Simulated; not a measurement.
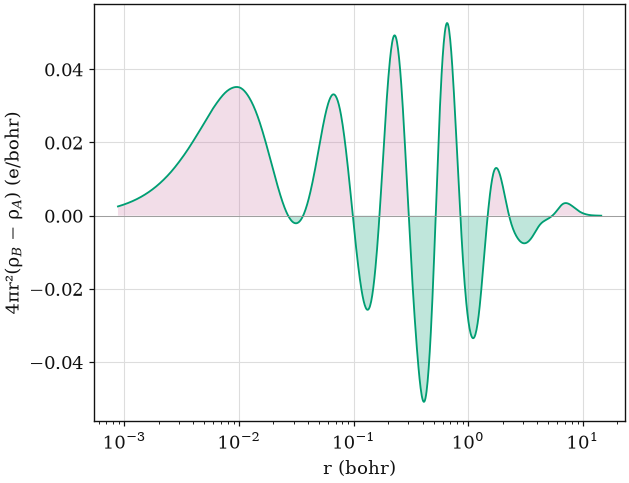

A free La atom in [Xe] 5d1 6s2 (high spin) was computed by two methods: PBE; PBEsol. Both runs are scalar-relativistic, spin-polarised and spherical. Computed with the in-house radial solver.

The plot shows the radial density of run B less that of run A; on the logarithmic r axis, areas aren't charges.

A is PBEsol and B is PBE.

How do the two densities differ?

B holds 0.033 electrons more than A where the difference is positive (most at r = 0.65 bohr) and as many fewer where it is negative (most at r = 0.41 bohr), out of 57 electrons.

Two timed runs behind this took 0.33 s of wall time each, on one thread (processor not recorded).
